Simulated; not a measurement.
## Fe(100) / 5.5 Å vacuum / Au(100): current against voltage

Aim: the current through Fe(100) / 5.5 Å vacuum / Au(100) against voltage, with the density solved under bias.

Main program and level: unnamed code; plane-wave DFT, PBE, PAW files, collinear spin; density and current solved under bias between two reservoirs (Landauer), atoms on ideal sites; PAW set soft_1, in the first sound run; inputs show where later runs differ.

## 1. Starting point

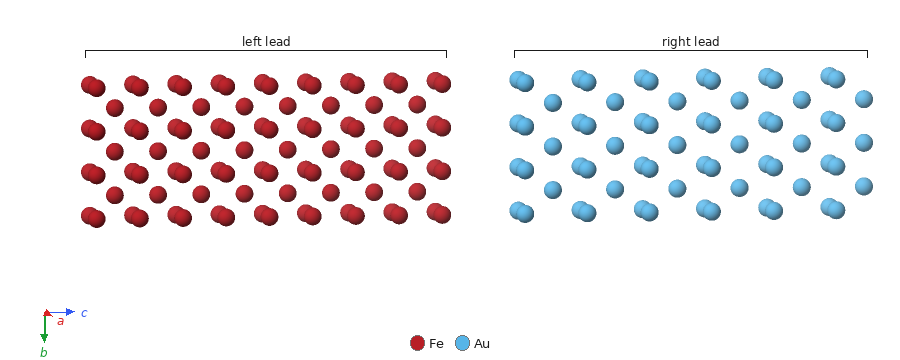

The cell as given, from the side, with the c axis across the page (iron red, gold blue). 1×3×1 cells are drawn. Some periodic images of atoms are drawn too.

The cell holds 29 atoms: 17 Fe and 12 Au. Cell: a = 2.866 Å, b = 2.866 Å, c = 65.133 Å, α = 90.0°, β = 90.0°, γ = 90.0°. It derives from Fe and Au. Regions: left lead, 17 atoms (17 Fe); right lead, 12 atoms (12 Au). Vacuum lies along c.

## 2. Under bias

The density is solved on a 7×7 mesh with one point along the slab's normal, since vacuum closes the cell; the transmission takes a finer 14×14 mesh, because tunnelling weighs small parts of the zone. The current is taken at 300 K, and the energy step of 0.036 eV resolves that Fermi function; the density is filled with the wider smearing of 0.1 eV, which the coarser mesh needs. The outer part of each lead acts as a reservoir. Both signs of the bias are run because the two electrodes differ.

input.yaml

```yaml
crystal:
  lattice:
    - [2.8665, 0.0, 0.0]
    - [0.0, 2.8665, 0.0]
    - [0.0, 0.0, 65.1332795207]
  atoms:
    - { symbol: Fe, position: [0.0, 0.0, 0.1074719414], spin: 3.0 }
    - { symbol: Fe, position: [0.5, 0.5, 0.1294768214], spin: 3.0 }
    - { symbol: Fe, position: [0.0, 0.0, 0.1514817014], spin: 3.0 }
    - { symbol: Fe, position: [0.5, 0.5, 0.1734865814], spin: 3.0 }
    - { symbol: Fe, position: [0.0, 0.0, 0.1954914614], spin: 3.0 }
    - { symbol: Fe, position: [0.5, 0.5, 0.2174963414], spin: 3.0 }
    - { symbol: Fe, position: [0.0, 0.0, 0.2395012214], spin: 3.0 }
    - { symbol: Fe, position: [0.5, 0.5, 0.2615061014], spin: 3.0 }
    - { symbol: Fe, position: [0.0, 0.0, 0.2835109814], spin: 3.0 }
    - { symbol: Fe, position: [0.5, 0.5, 0.3055158614], spin: 3.0 }
    - { symbol: Fe, position: [0.0, 0.0, 0.3275207414], spin: 3.0 }
    - { symbol: Fe, position: [0.5, 0.5, 0.3495256214], spin: 3.0 }
    - { symbol: Fe, position: [0.0, 0.0, 0.3715305014], spin: 3.0 }
    - { symbol: Fe, position: [0.5, 0.5, 0.3935353814], spin: 3.0 }
    - { symbol: Fe, position: [0.0, 0.0, 0.4155402614], spin: 3.0 }
    - { symbol: Fe, position: [0.5, 0.5, 0.4375451414], spin: 3.0 }
    - { symbol: Fe, position: [0.0, 0.0, 0.4595500214], spin: 3.0 }
    - { symbol: Au, position: [0.0, 0.0, 0.5439922611] }
    - { symbol: Au, position: [0.5, 0.5, 0.5756773336] }
    - { symbol: Au, position: [0.0, 0.0, 0.6073624061] }
    - { symbol: Au, position: [0.5, 0.5, 0.6390474786] }
    - { symbol: Au, position: [0.0, 0.0, 0.6707325511] }
    - { symbol: Au, position: [0.5, 0.5, 0.7024176236] }
    - { symbol: Au, position: [0.0, 0.0, 0.7341026961] }
    - { symbol: Au, position: [0.5, 0.5, 0.7657877686] }
    - { symbol: Au, position: [0.0, 0.0, 0.7974728411] }
    - { symbol: Au, position: [0.5, 0.5, 0.8291579136] }
    - { symbol: Au, position: [0.0, 0.0, 0.8608429861] }
    - { symbol: Au, position: [0.5, 0.5, 0.8925280586] }
magnetization:
  spin_polarized: true
kpoints:
  mp_grid: { grid: [7, 7, 1] }
hamiltonian:
  xc: pbe
  pseudopotentials: { kind: paw, paw: { folder: soft_1 } }
scf:
  occupations: { method: fermi_dirac, width: 0.1 }
  max_iter: 80
output:
  current_voltage:
    leads: [[7, 9], [22, 24]]
    bias: [0.8, -0.8, 1.6, -1.6]
    kmesh: [14, 14]
    de: 0.036
    electrode_ends: [16, 17]
  write_potential: true
  write_density: true
  volumetric_format: npy
  elf: true
```

Started as:

```
> dft run input.yaml --threads 4 --pin off --max-ram 15360MiB --backend cpu --events-out ev --progress --plain --runs-dir out
```

Numbers of over 12 decimals in the logs are rounded to 6 here.

The log of the run:

```text
Engine: dft, aarch64-unknown-linux-gnu
Pseudopotentials: kind: paw
Pseudopotential: Fe, paw, valence charge 16, recommended cutoff 420 eV (normal), soft_1/Fe.paw
Pseudopotential: Au, paw, valence charge 19, recommended cutoff 420 eV (normal), soft_1/Au.paw
Functional definition: PBE
  parameter kappa = 0.804
  parameter beta = 0.066725
  exchange = pbe_x(kappa = kappa, mu = beta*pi^2/3)
  correlation = pbe_c(beta = beta)
Crystal: 29 atoms, lattice volume = 535.189 Å³
Basis set: ecut = 420 eV, 10437 PW (Γ)
Bands: 331, of which v1, the nominal top of the filled ones, is band 250 counted from 1 (249 counted from 0)
Symmetry: 8 space group operations
Space group: P4mm (ITA 99), of the structure as read, at distance tolerance 8.1e-5 Å
Magnetic group: BNS 99.163 (UNI 823), of the structure as read, at distance tolerance 8.1e-5 Å
k-points: 10 of 49
Non-local potential: Fe, projectors of the file, l = 0: 3, l = 1: 2, l = 2: 3, l = 3: 1
Non-local potential: Au, projectors of the file, l = 0: 3, l = 1: 2, l = 2: 2, l = 3: 1
PAW form: soft (Blöchl's): semilocal exchange-correlation on the pseudo side does not see the compensation charge
PAW one-centre angular grid: Fe, 590 points (default); XC on 64 Gauss nodes
PAW one-centre angular grid: Au, 590 points (default); XC on 64 Gauss nodes
Starting moments: Σ|m| = 51 μB on 17 of 29 sites
Initial wavefunctions: pseudopotential atomic-orbital guess
Functional: x = pbe(κ = 0.804, μ = 0.219515), c = pbe(β = 0.066725)
SCF iter   1: F=—  HF=-233982.703391 eV  |F-HF|=—  |Δ(HF+E_count)|=         —  Δρ=6.84e-2 (↑5.64e-2 ↓6.84e-2)  dr2=1.41e4  dr2_m=4.21e0  M=39.848 μB ∫|m|=40.466 μB  β_m=0.30  ethr=3.10e-3  ⟨swp⟩=6.5  Hψ=26025  notcnv=0  defer=451
Mixer restart at iter 1: flushing history
preconditioner: auto → LDOS  [metal: Δε(μ)=0.002 eV  Ē_g=7.979 eV  σ=0.100 eV  W_gap=0.01  n_scr=186 (ndim 8)  ℏωp=26.3 eV  f_vac=0.218  D(μ)=41.96/eV (n_scr^D=510)]
spin=Collinear: LDOS preconditioning applied to the charge; magnetization (m = ρ↑ − ρ↓) channel mixes plain (no charge-response kernel on spin).
SCF iter   2: F=—  HF=-233968.968420 eV  |F-HF|=—  |Δ(HF+E_count)|=    1.37e1  Δρ=4.26e-2 (↑3.94e-2 ↓4.26e-2)  dr2=4.16e3  dr2_m=7.29e-1  M=42.427 μB ∫|m|=43.471 μB  β_m=0.35  ethr=3.10e-3  ⟨swp⟩=2.5  Hψ=12114  notcnv=0  defer=825
SCF iter   3: F=—  HF=-233976.012355 eV  |F-HF|=—  |Δ(HF+E_count)|=    7.04e0  Δρ=1.82e-2 (↑1.31e-2 ↓1.82e-2)  dr2=8.04e2  dr2_m=4.15e-1  M=41.281 μB ∫|m|=42.828 μB  β_m=0.35  ethr=3.10e-3  ⟨swp⟩=2.9  Hψ=10852  notcnv=0  defer=852
SCF iter   4: F=—  HF=-233978.570892 eV  |F-HF|=—  |Δ(HF+E_count)|=    2.56e0  Δρ=1.10e-2 (↑7.23e-3 ↓1.10e-2)  dr2=1.17e2  dr2_m=1.67e-1  M=40.752 μB ∫|m|=42.665 μB  β_m=0.56  ethr=3.10e-3  ⟨swp⟩=1.8  Hψ=8024  notcnv=0  defer=854
SCF iter   5: F=—  HF=-233979.688013 eV  |F-HF|=—  |Δ(HF+E_count)|=    1.12e0  Δρ=1.15e-2 (↑1.15e-2 ↓6.59e-3)  dr2=2.48e1  dr2_m=9.25e-2  M=39.815 μB ∫|m|=41.938 μB  β_m=0.56  ethr=3.10e-3  ⟨swp⟩=2.2  Hψ=8180  notcnv=0  defer=849
SCF iter   6: F=—  HF=-233979.476764 eV  |F-HF|=—  |Δ(HF+E_count)|=   2.11e-1  Δρ=6.78e-3 (↑6.78e-3 ↓6.40e-3)  dr2=4.40e1  dr2_m=3.71e-2  M=39.803 μB ∫|m|=41.856 μB  β_m=0.56  ethr=3.10e-3  ⟨swp⟩=2.0  Hψ=8198  notcnv=0  defer=841
SCF iter   7: F=—  HF=-233979.455345 eV  |F-HF|=—  |Δ(HF+E_count)|=   2.14e-2  Δρ=2.48e-3 (↑1.76e-3 ↓2.48e-3)  dr2=9.10e0  dr2_m=6.44e-3  M=40.149 μB ∫|m|=42.149 μB  β_m=0.65  ethr=3.10e-3  ⟨swp⟩=2.0  Hψ=7157  notcnv=0  defer=839
SCF iter   8: F=—  HF=-233979.445746 eV  |F-HF|=—  |Δ(HF+E_count)|=   9.60e-3  Δρ=1.20e-3 (↑8.95e-4 ↓1.20e-3)  dr2=2.04e0  dr2_m=1.59e-3  M=40.239 μB ∫|m|=42.221 μB  β_m=0.61  ethr=1.82e-3  ⟨swp⟩=1.4  Hψ=7707  notcnv=0  defer=837
SCF iter   9: F=—  HF=-233979.432790 eV  |F-HF|=—  |Δ(HF+E_count)|=   1.30e-2  Δρ=4.50e-4 (↑4.36e-4 ↓4.50e-4)  dr2=3.12e-1  dr2_m=3.16e-4  M=40.273 μB ∫|m|=42.254 μB  β_m=0.48  ethr=4.07e-4  ⟨swp⟩=1.9  Hψ=7341  notcnv=0  defer=841
SCF iter  10: F=—  HF=-233979.427955 eV  |F-HF|=—  |Δ(HF+E_count)|=   4.84e-3  Δρ=1.40e-4 (↑1.40e-4 ↓1.27e-4)  dr2=1.93e-3  dr2_m=4.38e-5  M=40.292 μB ∫|m|=42.274 μB  β_m=0.49  ethr=6.25e-5  ⟨swp⟩=2.0  Hψ=8263  notcnv=0  defer=841
SCF iter  11: F=—  HF=-233979.428171 eV  |F-HF|=—  |Δ(HF+E_count)|=   2.16e-4  Δρ=1.19e-4 (↑1.19e-4 ↓7.53e-5)  dr2=6.47e-4  dr2_m=3.12e-5  M=40.292 μB ∫|m|=42.279 μB  β_m=0.54  ethr=3.86e-7  ⟨swp⟩=2.0  Hψ=9211  notcnv=0  defer=841
SCF iter  12: F=—  HF=-233979.428301 eV  |F-HF|=—  |Δ(HF+E_count)|=   1.30e-4  Δρ=6.21e-5 (↑6.21e-5 ↓3.76e-5)  dr2=5.90e-5  dr2_m=7.38e-6  M=40.293 μB ∫|m|=42.284 μB  β_m=0.52  ethr=1.29e-7  ⟨swp⟩=1.7  Hψ=7476  notcnv=0  defer=842
SCF iter  13: F=—  HF=-233979.428307 eV  |F-HF|=—  |Δ(HF+E_count)|=   5.42e-6  Δρ=1.80e-5 (↑1.27e-5 ↓1.80e-5)  dr2=2.79e-5  dr2_m=4.85e-7  M=40.290 μB ∫|m|=42.285 μB  β_m=0.58  ethr=1.18e-8  ⟨swp⟩=2.4  Hψ=9621  notcnv=0  defer=842
SCF iter  14: F=—  HF=-233979.428310 eV  |F-HF|=—  |Δ(HF+E_count)|=   3.22e-6  Δρ=1.21e-5 (↑1.21e-5 ↓6.96e-6)  dr2=2.11e-5  dr2_m=1.96e-7  M=40.291 μB ∫|m|=42.284 μB  β_m=0.51  ethr=5.58e-9  ⟨swp⟩=1.8  Hψ=7746  notcnv=0  defer=842
SCF iter  15: F=—  HF=-233979.428310 eV  |F-HF|=—  |Δ(HF+E_count)|=   1.34e-7  Δρ=5.53e-6 (↑5.53e-6 ↓4.45e-6)  dr2=3.51e-6  dr2_m=5.69e-8  M=40.290 μB ∫|m|=42.284 μB  β_m=0.48  ethr=4.23e-9  ⟨swp⟩=1.5  Hψ=6858  notcnv=0  defer=842
SCF iter  16: F=—  HF=-233979.428310 eV  |F-HF|=—  |Δ(HF+E_count)|=   1.41e-7  Δρ=3.86e-6 (↑3.86e-6 ↓1.65e-6)  dr2=3.26e-7  dr2_m=2.32e-8  M=40.290 μB ∫|m|=42.284 μB  β_m=0.58  ethr=7.02e-10  ⟨swp⟩=1.8  Hψ=8214  notcnv=0  defer=842
SCF iter  17: F=—  HF=-233979.428310 eV  |F-HF|=—  |Δ(HF+E_count)|=   9.06e-8  Δρ=1.82e-6 (↑1.39e-6 ↓1.82e-6)  dr2=2.93e-7  dr2_m=5.71e-9  M=40.290 μB ∫|m|=42.284 μB  β_m=0.51  ethr=6.53e-11  ⟨swp⟩=2.1  Hψ=9263  notcnv=0  defer=842
SCF iter  18: F=—  HF=-233979.428310 eV  |F-HF|=—  |Δ(HF+E_count)|=  6.11e-10  Δρ=1.20e-6 (↑1.20e-6 ↓6.12e-7)  dr2=4.91e-8  dr2_m=2.45e-9  M=40.290 μB ∫|m|=42.284 μB  β_m=0.46  ethr=5.86e-11  ⟨swp⟩=1.9  Hψ=7496  notcnv=0  defer=842
SCF iter  19: F=-233979.428310 eV  HF=-233979.428310 eV  |F-HF|=5.09e-8  |Δ(HF+E_count)|=  2.91e-10  Δρ=6.61e-7 (↑6.39e-7 ↓6.61e-7)  dr2=5.22e-8  dr2_m=9.67e-10  M=40.290 μB ∫|m|=42.284 μB  ethr=9.82e-12  ⟨swp⟩=13.1  Hψ=34040  notcnv=0
SCF 1 converged in 19 iterations: F = -233979.428310 eV  dr2 = 5.22e-8
  greatest PAW one-centre occupation: 1.001 electrons in one spin orbital (limit 2), on the Fe atom at site 16 (counted from 0), in its partial waves of l = 1
bias +0 V, iteration  1: dr2 3.53e-1 eV, mean Fermi level 13.3851 eV
bias +0 V, iteration  2: dr2 1.62e-1 eV, mean Fermi level 13.3880 eV
bias +0 V, iteration  3: dr2 9.88e-3 eV, mean Fermi level 13.3892 eV
bias +0 V, iteration  4: dr2 1.23e-3 eV, mean Fermi level 13.3917 eV
bias +0 V, iteration  5: dr2 1.48e-3 eV, mean Fermi level 13.3908 eV
bias +0 V, iteration  6: dr2 1.97e-4 eV, mean Fermi level 13.3921 eV
bias +0 V, iteration  7: dr2 2.35e-4 eV, mean Fermi level 13.3916 eV
bias +0 V, iteration  8: dr2 5.97e-5 eV, mean Fermi level 13.3917 eV
bias +0 V, iteration  9: dr2 1.09e-4 eV, mean Fermi level 13.3916 eV
bias +0 V, iteration 10: dr2 1.18e-4 eV, mean Fermi level 13.3918 eV
bias +0 V, iteration 11: dr2 2.40e-5 eV, mean Fermi level 13.3916 eV
bias +0 V, iteration 12: dr2 1.58e-6 eV, mean Fermi level 13.3916 eV
bias +0 V, iteration 13: dr2 7.23e-7 eV, mean Fermi level 13.3916 eV
bias +0 V, iteration 14: dr2 4.76e-8 eV, mean Fermi level 13.3916 eV
bias +0.8 V, iteration  1: dr2 3.65e2 eV, mean Fermi level 13.1237 eV
bias +0.8 V, iteration  2: dr2 7.29e1 eV, mean Fermi level 13.2476 eV
bias +0.8 V, iteration  3: dr2 1.18e0 eV, mean Fermi level 13.3755 eV
bias +0.8 V, iteration  4: dr2 1.62e-1 eV, mean Fermi level 13.3814 eV
bias +0.8 V, iteration  5: dr2 1.27e-2 eV, mean Fermi level 13.3940 eV
bias +0.8 V, iteration  6: dr2 2.22e-3 eV, mean Fermi level 13.3844 eV
bias +0.8 V, iteration  7: dr2 2.48e-3 eV, mean Fermi level 13.3896 eV
bias +0.8 V, iteration  8: dr2 1.03e-3 eV, mean Fermi level 13.3869 eV
bias +0.8 V, iteration  9: dr2 1.39e-3 eV, mean Fermi level 13.3869 eV
bias +0.8 V, iteration 10: dr2 6.93e-5 eV, mean Fermi level 13.3866 eV
bias +0.8 V, iteration 11: dr2 1.25e-5 eV, mean Fermi level 13.3867 eV
bias +0.8 V, iteration 12: dr2 7.35e-7 eV, mean Fermi level 13.3866 eV
bias +0.8 V, iteration 13: dr2 1.18e-6 eV, mean Fermi level 13.3866 eV
bias +0.8 V, iteration 14: dr2 6.21e-7 eV, mean Fermi level 13.3866 eV
bias +0.8 V, iteration 15: dr2 4.43e-7 eV, mean Fermi level 13.3866 eV
bias +0.8 V, iteration 16: dr2 7.26e-8 eV, mean Fermi level 13.3866 eV
bias -0.8 V, iteration  1: dr2 2.78e-2 eV, mean Fermi level 13.3962 eV
bias -0.8 V, iteration  2: dr2 9.27e-3 eV, mean Fermi level 13.3940 eV
bias -0.8 V, iteration  3: dr2 2.16e-4 eV, mean Fermi level 13.3945 eV
bias -0.8 V, iteration  4: dr2 6.24e-4 eV, mean Fermi level 13.3952 eV
bias -0.8 V, iteration  5: dr2 2.37e-3 eV, mean Fermi level 13.3927 eV
bias -0.8 V, iteration  6: dr2 4.91e-4 eV, mean Fermi level 13.3941 eV
bias -0.8 V, iteration  7: dr2 5.51e-5 eV, mean Fermi level 13.3936 eV
bias -0.8 V, iteration  8: dr2 5.00e-5 eV, mean Fermi level 13.3942 eV
bias -0.8 V, iteration  9: dr2 1.19e-5 eV, mean Fermi level 13.3942 eV
bias -0.8 V, iteration 10: dr2 2.46e-6 eV, mean Fermi level 13.3940 eV
[...]
bias -1.6 V, iteration  8: dr2 1.49e-4 eV, mean Fermi level 13.3993 eV
bias -1.6 V, iteration  9: dr2 3.53e-5 eV, mean Fermi level 13.3993 eV
bias -1.6 V, iteration 10: dr2 2.96e-5 eV, mean Fermi level 13.3990 eV
bias -1.6 V, iteration 11: dr2 2.57e-5 eV, mean Fermi level 13.3991 eV
bias -1.6 V, iteration 12: dr2 1.00e-5 eV, mean Fermi level 13.3991 eV
bias -1.6 V, iteration 13: dr2 4.40e-6 eV, mean Fermi level 13.3991 eV
bias -1.6 V, iteration 14: dr2 2.17e-6 eV, mean Fermi level 13.3990 eV
bias -1.6 V, iteration 15: dr2 9.01e-7 eV, mean Fermi level 13.3991 eV
bias -1.6 V, iteration 16: dr2 2.18e-7 eV, mean Fermi level 13.3990 eV
bias -1.6 V, iteration 17: dr2 2.01e-7 eV, mean Fermi level 13.3990 eV
bias -1.6 V, iteration 18: dr2 1.10e-7 eV, mean Fermi level 13.3990 eV
bias -1.6 V, iteration 19: dr2 2.41e-8 eV, mean Fermi level 13.3990 eV
transmission: 255 of 2520 steps passed
transmission: 504 of 2520 steps passed
[...]
transmission: 2664 of 2664 steps passed
WARN: The output density's exchange-correlation potential varies sharply where the density is thin. Do not read a vacuum level from v_tot or v_xc, or from such a field of the output density. On a cell that repeats whose density bears no net charge and no dipole along the vacuum's axis use v_es (v_loc + v_h of the components); under efield.dipole_correction with no amplitude use v_es + v_field, which holds any externa [...]
SCF converged after 19 iterations
Magnetization: 40.2902 μB (270.1451 up, 229.8549 down)
Absolute magnetization: 42.2856 μB (∫|ρ↑−ρ↓|, with the PAW one-centre terms)
Spin contamination: 0.8697 ħ² per cell (⟨S²⟩ above its minimum at these occupations)
Per-site moments (μB) at R_I (Å): [(2.985609, 1.024016), (2.414816, 1.024016), (2.413240, 1.024016), (2.292486, 1.024016), (2.296029, 1.024016), (2.275725, 1.024016), (2.279185, 1.024016), (2.271224, 1.024016), (2.275459, 1.024016), (2.271233, 1.024016), (2.278935, 1.024016), (2.276090, 1.024016), (2.295788, 1.024016), (2.292364, 1.024016), (2.412579, 1.024016), (2.412911, 1.024016), (2.994555, 1.024016), (0.00027992 [...]
Free energy (F): -233979.428310 eV
Harris-Foulkes:  -233979.428310 eV  (|F-HF|=5.09e-8)
Internal energy: -233978.745075 eV  (E = F + TS)
E sigma→0 (E₀):  -233979.086693 eV
Entropy (-TS):   -0.683235 eV (-23.560 meV/atom)
Fermi energy:    13.379613 eV
--- Per-component energies (eV) ---
  E_band       = -9087.632612
  E_kinetic    = 12534.965662
  E_local      = -987278.359324  (includes V_loc(G=0)·N_el)
  E_nonlocal   = 6107.679605
  E_hartree    = 487689.291163
  E_xc         = -4454.877289
  E_vxc        = -5540.592213  (∫ρ·V_xc dr)
  E_paw        = -140277.323421  (= ΣΔE_a)
  E_vpaw       = -10290.044916  (= ΣTr[D̂ρ^β])
  E_aug_tail   = 0.002244  (compensation charges beyond the density's cutoff)
  E_ewald      = 391699.876285
  E_smearing   = -0.683235  (= −TS)
  E_closure    = -0.000000  (closes the sum)
  Σ components = -233979.428310   (vs F -233979.428310, Δ=0.00e0)
--- Band table (eV; the first three rows and the last of 20) ---
  k-point 0 ↑: bands = [... 246 lower, 11.9094, 11.9094, 11.9345, 12.0193, 12.1472, 12.1705, 12.1705, 12.1731, ... 77 higher]
  k-point 1 ↑: bands = [... 246 lower, 12.0565, 12.0732, 12.0938, 12.1022, 12.1353, 12.1479, 12.2406, 12.3217, ... 77 higher]
  k-point 2 ↑: bands = [... 246 lower, 12.0843, 12.0949, 12.1097, 12.1700, 12.1789, 12.1841, 12.2364, 12.2453, ... 77 higher]
  k-point 9 ↓: bands = [... 246 lower, 15.3143, 15.3343, 15.3370, 15.3440, 15.3535, 15.3554, 15.3565, 15.3618, ... 77 higher]
--- Current–voltage curve ---
  leads      : [7, 9] from 7.00 to 29.93 and [22, 24] from 35.43 to 58.13 Å, reservoirs outside 21.59 and 43.69
  electrodes : end at 29.93 and 35.43 Å
  density    : 357 bands, filled at a thermal energy of 1.000e-1 eV; current at 300 K
  bias (V)   current (A)   every other point   every other energy   edges, levels   drop (V)   electrons moved   misfit (meV)   iterations
        +0      0.0000e0            0.0000e0             0.0000e0        0.0000e0     +0.000            0.00e0          171.0   14
      +0.8     9.6937e-7           8.5387e-7            9.7144e-7       4.8550e-9     +0.787           1.28e-2          174.2   16
      -0.8    -1.7417e-6          -1.2522e-6           -1.7371e-6       9.9656e-9     -0.786          -1.13e-2          167.3   14
      +1.6     1.7109e-6           1.4506e-6            1.7101e-6       9.9561e-8     +1.574           2.56e-2          182.2   12
      -1.6    -3.6533e-6          -3.2244e-6           -3.5925e-6       1.3567e-7     -1.569          -2.37e-2          161.5   19
  At 0 V the conductance is 1.6576e-6 S, 2.0173e13 S/m².
```

Elapsed: 75 min, on 4 threads of Arm Neoverse V1, shared host; peak memory 6.5 GiB; 4.6 h of CPU time.

In the SCF lines HF is the Harris–Foulkes energy and dr2 the Hartree energy of the density residual, in eV; the loop may stop once dr2 is under the threshold and the program's other checks hold. Hψ counts applications of the Hamiltonian.

Numbers from this step:

```
free energy                 : -233979.4283 eV
energy at zero smearing     : -233979.0867 eV
Fermi energy                : 13.38 eV
magnetization               : 40.29 μB
absolute magnetization      : 42.29 μB
conductance at 0 V          : 2.02e13 S/m²
conductance at 0 V per cell : 0.02139 G₀
current at 0.8 V            : 9.69e-7 A
voltage drop at 0.8 V       : 0.7867 V
current at -0.8 V           : -1.74e-6 A
voltage drop at -0.8 V      : -0.7862 V
current at 1.6 V            : 1.71e-6 A
voltage drop at 1.6 V       : 1.574 V
current at -1.6 V           : -3.65e-6 A
voltage drop at -1.6 V      : -1.569 V
cell area                   : 8.217 Å²
```

Cell area 8.217 Å². Current through one cell against bias:

| bias (V) | I (μA) | current ampere up (μA) | current_ampere down (μA) |
| --- | --- | --- | --- |
| -1.60 | -3.65 | -1.45 | -2.21 |
| -0.80 | -1.74 | -0.674 | -1.07 |
| 0.00 | 0 | 0 | 0 |
| 0.80 | 0.969 | 0.609 | 0.360 |
| 1.60 | 1.71 | 1.07 | 0.637 |

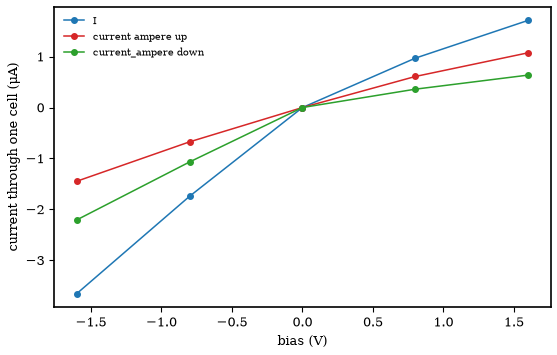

Current through one cell, plotted against bias.

Curves for up to five of the biases; the window between the two Fermi levels is ±V/2. The transmission per spin, zone mean, spin up by energy, zero at the mean Fermi level; read off at these points:

| energy (eV) | 0 V | 0.8 V | -0.8 V | 1.6 V | -1.6 V |
| --- | --- | --- | --- | --- | --- |
| -1.000 | - | - | - | 0.0364 | 0.0125 |
| -0.900 | - | - | - | 0.0542 | 0.0143 |
| -0.750 | - | - | - | 0.00809 | 0.0147 |
| -0.500 | - | 0.0108 | 0.0141 | 0.00723 | 0.0166 |
| -0.250 | 0.0169 | 0.0145 | 0.0175 | 0.0123 | 0.0184 |
| 0.000 | 0.0207 | 0.0202 | 0.0227 | 0.0157 | 0.0222 |
| 0.180 | 0.0251 | 0.0229 | 0.0243 | 0.0198 | 0.0250 |
| 0.250 | 0.0241 | 0.0247 | 0.0261 | 0.0217 | 0.0260 |
| 0.500 | - | 0.0296 | 0.0315 | 0.0259 | 0.0309 |
| 0.750 | - | - | - | 0.0319 | 0.0364 |
| 1.000 | - | - | - | 0.0328 | 0.0425 |

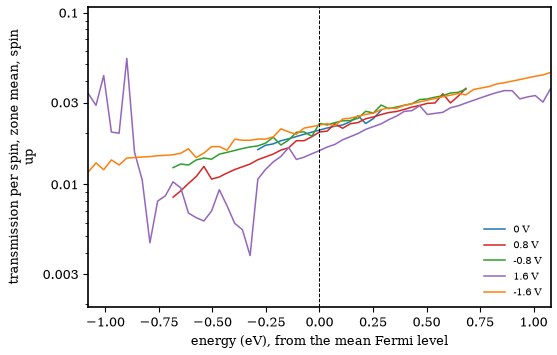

Transmission per spin, zone mean, spin up against energy.

(Continued in part 2 of 3.)

[Logs are printed without paths, hosts, clocks, repeated set-up lines and the standing remarks that a program may print on its own settings, such as how far it seeks lower states.]

[Hosts, paths, dates, database ids (printed as entryN), source tags and the programs' standing remarks are cut or masked in the printed files.]
